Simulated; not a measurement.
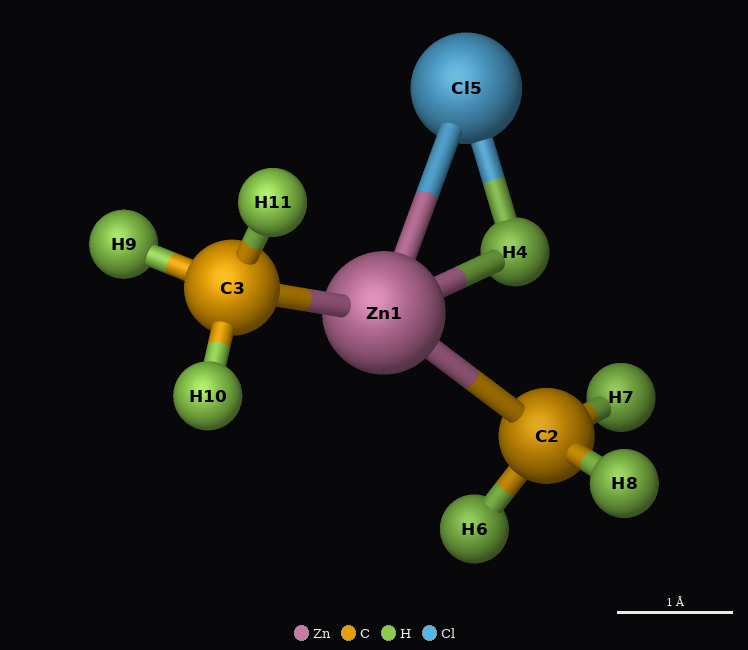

Source: calculation with the program.

Numbered structure. Geometry: start.

What are the angles C2–Zn1–C3, C2–Zn1–H4, C2–Zn1–Cl5, C3–Zn1–H4, C3–Zn1–Cl5, H4–Zn1–Cl5, Zn1–C2–H7, Zn1–C2–H6, Zn1–C3–H10, Zn1–C3–H9, Zn1–H4–Cl5, Zn1–Cl5–H4?

```json
{"angle": "C2–Zn1–C3", "degrees": "156.0"}
{"angle": "C2–Zn1–H4", "degrees": "47.1"}
{"angle": "C2–Zn1–Cl5", "degrees": "82.4"}
{"angle": "C3–Zn1–H4", "degrees": "156.9"}
{"angle": "C3–Zn1–Cl5", "degrees": "121.6"}
{"angle": "H4–Zn1–Cl5", "degrees": "35.3"}
{"angle": "Zn1–C2–H7", "degrees": "131.3"}
{"angle": "Zn1–C2–H6", "degrees": "101.5"}
{"angle": "Zn1–C3–H10", "degrees": "112.5"}
{"angle": "Zn1–C3–H9", "degrees": "109.9"}
{"angle": "Zn1–H4–Cl5", "degrees": "96.0"}
{"angle": "Zn1–Cl5–H4", "degrees": "48.7"}
```

Timing: the PBE0-D4/def2-SVP run behind this (11 atoms in its input) took 48 s on 8 threads of Arm Neoverse V1. The host was shared, so the time is rough. The program was a development build.
